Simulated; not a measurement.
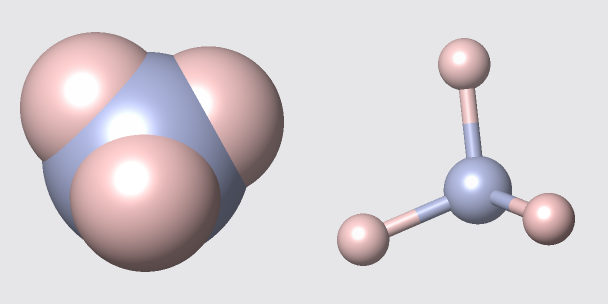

Both panels show the same species. Colours: nitrogen light blue, hydrogen pink.

Computed geometry: PBE0-D4/def2-TZVP optimisation.

> Give the formula.

NH₃, 4 atoms: 1 nitrogen and 3 hydrogen.

> Count the bonded pairs by element.

3 N–H. Sticks follow a distance rule.

> How many sets of symmetry-equivalent atoms are there?

2: 1 N, 3 H.

Time and hardware: the PBE0-D4/def2-TZVP relaxation behind this (4 atoms in its input) took 0.9 s of wall time on 4 threads of Arm Neoverse V2. The host was shared, and the program was a development build.
